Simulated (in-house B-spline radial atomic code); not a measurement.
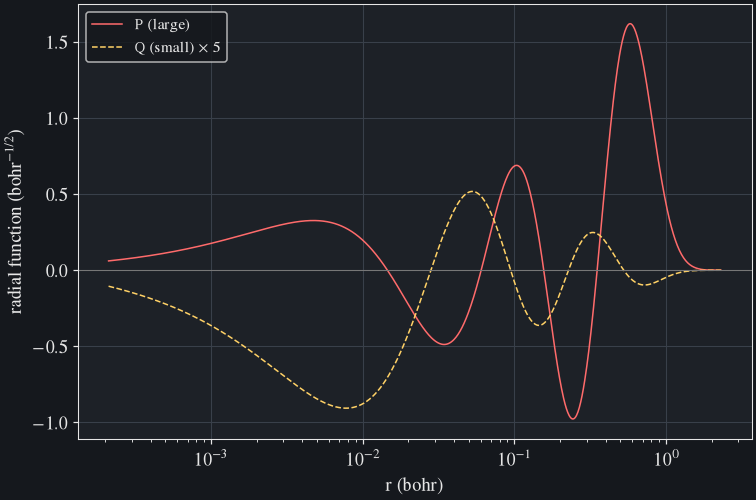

Am²⁹⁺ (Z = 95, 66 electrons); electrons: [Kr] 4d10 4f14 5s2 5p4 (open shells shared over both j by 2j + 1). The calculation used an in-house B-spline radial code at this level: Dirac-Hartree-Fock, average of configuration, Fermi nucleus, basis-set limit.

The plot shows the large and small radial components of the 5s1/2 spinor.

**Read the plot.**

The spinor has κ = −1: the large component has l = 0 and 4 radial nodes (r = 0.0145, 0.0603, 0.156 and 0.351 bohr), the small one has l = 1. The small component carries 0.16 % of the norm; ⟨r⟩ = 0.590 bohr and the eigenvalue is −1090 eV.

A run of the calculation behind this needed 1.1 s of wall time on one thread (processor not recorded).
